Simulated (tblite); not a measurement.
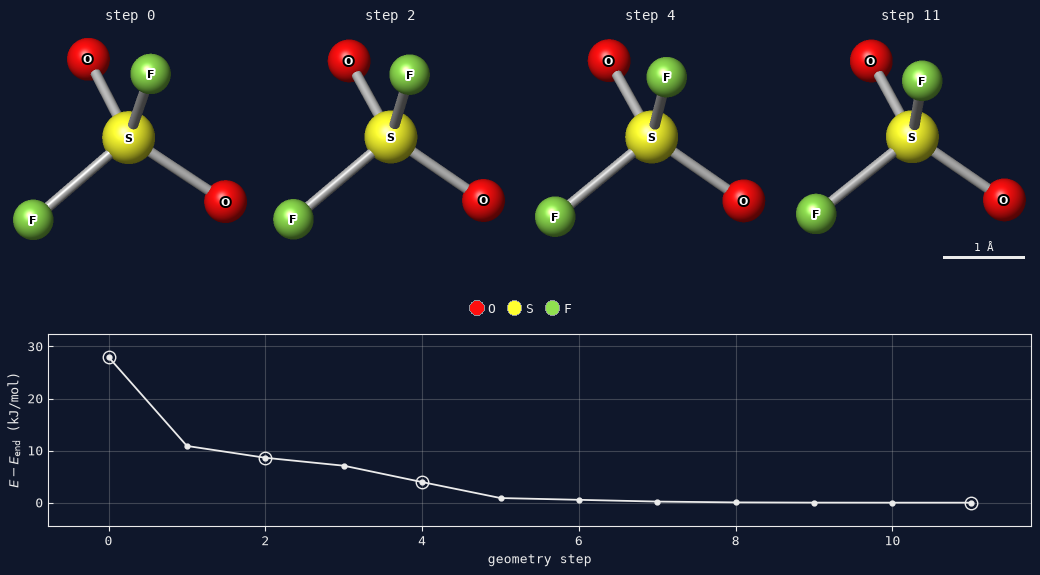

Frames of a relaxation of SO₂F₂, marked on the history of the run. Style: ball-and-stick. Shown at a tilt.

Computed with tblite 0.8.0, GFN2-xTB geometry optimisation, gas phase. 

Question: What happens along the run?

Answer: After 11 geometry steps the energy has fallen by 28.0 kJ/mol. The largest move after the best rigid fit is that of an F atom, 0.14 Å. Largest moves by element: F 0.14 Å, S 0.08 Å, O 0.05 Å. Among the contacts that change: O–S 1.458 → 1.400 Å, F–S 1.589 → 1.598 Å. Among the angles between lasting bonds that change: F–S–F 106.6° → 93.2°, O–S–F 105.3° → 108.6°, O–S–F 106.4° → 108.5°. From step 0 to 2: the S atom moves most (0.05 Å), energy −19.3 kJ/mol. From step 2 to 4: an F atom moves most (0.05 Å), energy −4.67 kJ/mol. From step 4 to 11: F atoms move most (0.07 Å), energy −3.96 kJ/mol.

Run time: the GFN2-xTB geometry optimisation behind this (5 atoms in its input) needed 0.03 s of wall time on one thread of Arm Neoverse V2, with a peak memory of 0.18 GiB. The host was shared with other jobs.
